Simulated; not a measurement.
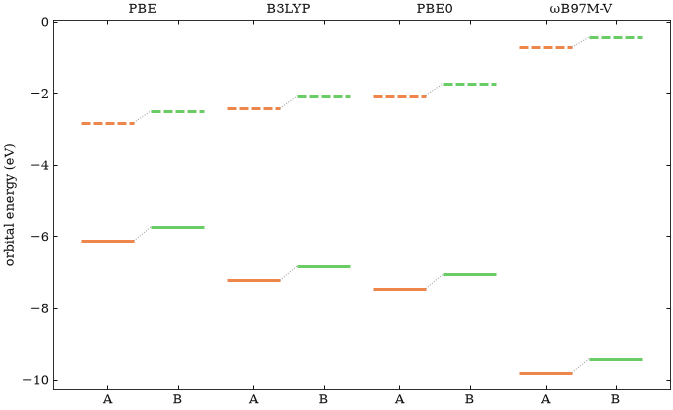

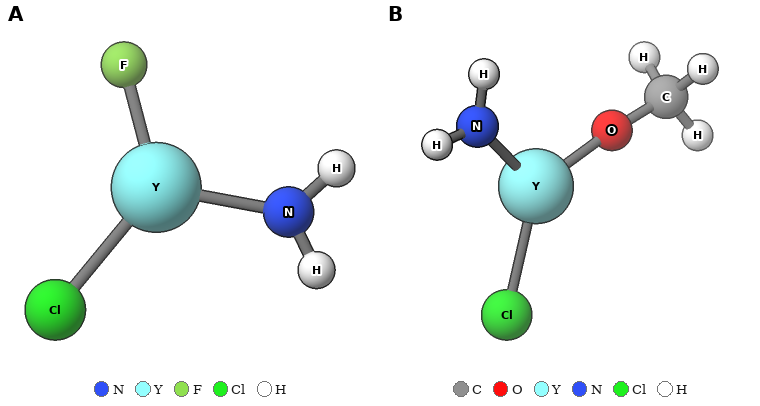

One change: A, YNH₂ClF (SMILES [NH2][Y]([F])[Cl]), becomes B, CH₅ClNOY (SMILES C[O][Y]([NH2])[Cl]). F on Y is replaced by CH₃O (bound through O). HOMO (solid) and LUMO (dashed) computed in def2-TZVPP at PBE0-D4/def2-TZVP geometries, both minima by their frequencies, gas phase.

What does the change do to HOMO and LUMO?

Answer. PBE: the HOMO rises by 0.40 eV, the LUMO rises by 0.33 eV, and the separation goes from 3.31 to 3.25 eV. B3LYP: the HOMO rises by 0.41 eV, the LUMO rises by 0.35 eV, and the separation goes from 4.81 to 4.75 eV. PBE0: the HOMO rises by 0.40 eV, the LUMO rises by 0.33 eV, and the separation goes from 5.39 to 5.32 eV. ωB97M-V: the HOMO rises by 0.39 eV, the LUMO rises by 0.29 eV, and the separation goes from 9.09 to 8.99 eV.

Do the functionals agree on the effect?

Answer. They agree on the direction for both levels; the HOMO shift lies between 0.39 and 0.41 eV and the LUMO shift between 0.29 and 0.35 eV, while the separations themselves differ by up to 5.8 eV between functionals.

Note: core potentials past krypton; one conformer of each flexible molecule.
